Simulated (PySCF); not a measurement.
**V(NCS)F3 (CF3NSV, doublet): what the electrons do**

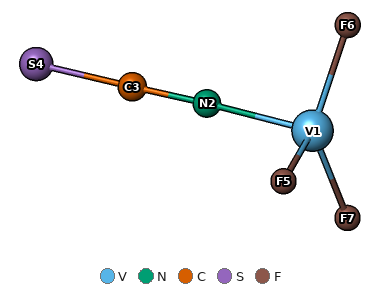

The molecule, with its atoms numbered as below. No frequency check shows the geometry to be a minimum.

Coordinates in Å:

```
V1      -1.1695    0.0004    0.1175
N2       0.5796    0.0017    0.0901
C3       1.7740   -0.0005    0.0061
S4       3.3287    0.0004   -0.0743
F5      -1.6943    0.0001   -1.5211
F6      -1.4359    1.5196    0.6400
F7      -1.4325   -1.5225    0.6388
```

Part 1: Bonding charge

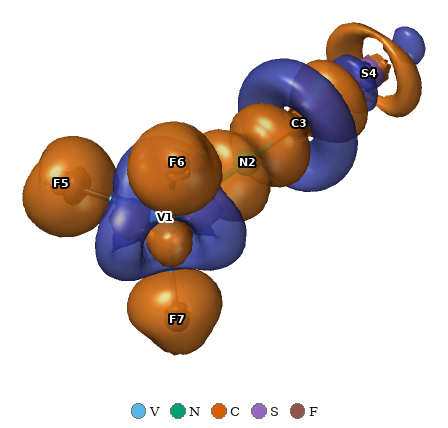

Deformation density (molecule less spherical, spin-averaged free atoms at the same positions), surfaces at ±0.06 e/Å³; orange: gain, blue: loss.

Method: ωB97X/def2-SVP; geometry: GFN2-xTB; program: PySCF. This is a single-reference result, which may miss multireference character in this system. The stability of the open-shell solution wasn't checked. GFN2-xTB doesn't know the spin state, so this open-shell geometry is rough.

> How much density has each bond gained at its critical point, relative to the free atoms?

N2–C3: +0.72 e/Å³ at the bond critical point (bond length 1.20 Å, Mayer order 2.1). V1–N2: +0.12 e/Å³ at the bond critical point (bond length 1.75 Å, Mayer order 0.9); up to 0.6 Å beside the axis the gain reaches +0.36 e/Å³. V1–F5: +0.04 e/Å³ at the bond critical point (bond length 1.72 Å, Mayer order 1.0); up to 0.6 Å beside the axis the gain reaches +0.20 e/Å³. V1–F6 and V1–F7: +0.03 e/Å³ at the bond critical point (bond length 1.63 Å, Mayer order 1.0); up to 0.6 Å beside the axis the gain reaches +0.28 e/Å³. C3–S4: 0.00 e/Å³ at the bond critical point (bond length 1.56 Å, Mayer order 1.8); up to 0.6 Å beside the axis the gain reaches +0.57 e/Å³. In all, 1.8 electrons gather in the regions of gain relative to the promolecule. A small or negative value marks a very polar bond, one between electron-rich atoms, whose free-atom densities already overlap strongly, a long bond to a heavier atom, or a closed-shell contact such as a hydrogen bond.

> Where do the Hirshfeld charges lie?

The highest Hirshfeld charge is on V1 (+0.75 e), the lowest on N2 (−0.24 e).

```
atom  charge (e)
  V1       +0.75
  N2       −0.24
  C3       +0.13
  S4       −0.06
  F5       −0.23
  F6       −0.18
  F7       −0.18
```

Part 2: Electrostatic potential

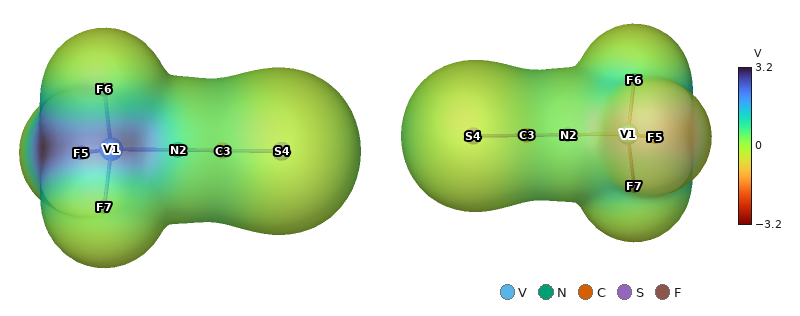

Electrostatic potential on the surface of electron density 0.001 a.u. (back view left, front view right).

> Where are the extremes of the potential on the surface?

Highest: 3.18 V, 1.9 Å from V1. Further maxima include 2.79 V, off the V1–F6 bond (1.9 to 2.0 Å from its atoms); 0.85 V, near F5 (1.98 Å), F6 (2.00 Å) and V1 (2.07 Å), and at like points elsewhere. Lowest: −0.87 V, 1.6 Å from F5. Further minima include −0.37 V, 1.6 Å from F7, and at like points elsewhere; −0.34 V, 2.2 Å from S4. The surface is sampled at points, so like sites can differ by a few per cent and only the strongest of them is named.

> What volume does the surface enclose, and what is the dipole moment?

About 120 Å³; the dipole moment is 1.8 D.

Part 3: Spin density

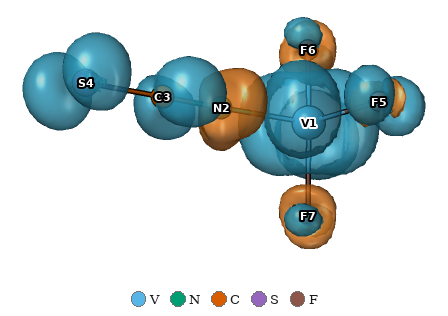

Spin density ρα − ρβ at ±0.01 e/Å³ (light blue: excess α, orange: excess β).

> Where is the unpaired spin?

Hirshfeld spin populations: V1 +0.85, S4 +0.06 and F5 +0.05. ⟨S²⟩ = 0.76, against 0.75 for a pure state. The picture also shows regions of β spin from spin polarisation; the Hirshfeld sums, whose atoms overlap, net them against the α spin of neighbours.

The PySCF run shown took 66 s on 1 thread of Intel(R) Xeon(R) Processor @ 2.50GHz (Skylake/Cascade Lake), on a shared host.
